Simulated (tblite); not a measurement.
## Run report: C5H8Si, relaxed scan

C5H8Si, computed with GFN2-xTB relaxed scan under a harmonic restraint, gas phase (tblite 0.8.0).

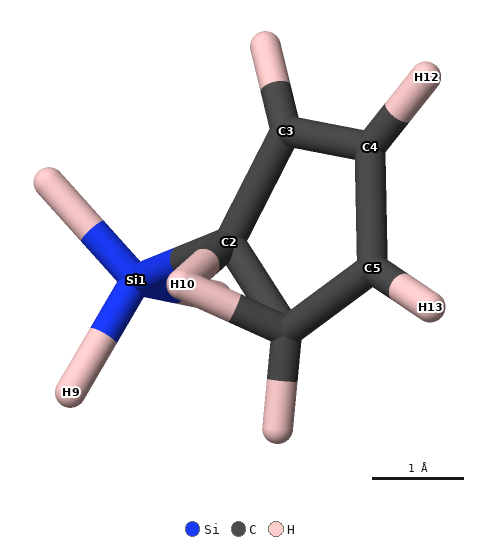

**Figure 1.** The structure as given in the input (stick view, seen at a tilt; atoms are numbered from 1 in the order of the input). Bond lengths as drawn: C–C 1.38 to 1.51 Å, C–H 1.07 to 1.28 Å, C–Si 1.87 Å and H–Si 1.46 to 1.47 Å.

### Input
```
{"job": {"xc": "GFN2-xTB", "basis": "xTB", "coordinate": [["d", [9, 1], 1], ["d", [9, 5], -1]], "kind": "drive"}, "charge": 0, "multiplicity": 1}
Si     2.182999    -0.105421     0.344959
C      0.362570     0.091449    -0.032361
C     -0.497595     1.118783     0.400746
C     -1.812974     0.745473     0.200738
C     -1.859757    -0.532379    -0.347500
C     -0.556718    -0.987915    -0.538011
H      2.875927     1.171151     0.158259
H      2.343546    -0.568035     1.723772
H      2.728203    -1.095025    -0.592385
H      0.110355    -0.169207    -1.258253
H     -0.164295     2.051022     0.818192
H     -2.674072     1.344678     0.438444
H     -2.752054    -1.078766    -0.595281
H     -0.256751    -1.993316    -0.777940
```

The first line tells a small driver script what to run in tblite; the rest is the geometry in Å.

Launch command:
```bash
OMP_NUM_THREADS=1 python <driver script> task.json out
```

### What the program printed
```
point  coordinate     E/eV
  0     -0.172     -447.01803
  1     -0.343     -447.20812
  2     -0.495     -447.44827
  3     -0.630     -447.68133
  4     -0.756     -447.88119
  5     -0.875     -448.03629
  6     -0.987     -448.13545
  7     -1.091     -448.16972
```

### Summary

| quantity | value |
| --- | --- |
| outcome | converged |
| hardware | 1 CPU thread, shared host |
| wall time | 1.1 s |
| peak memory | 0.19 GiB |

Hardware: one thread of Arm Neoverse V2. The machine was shared with other jobs.
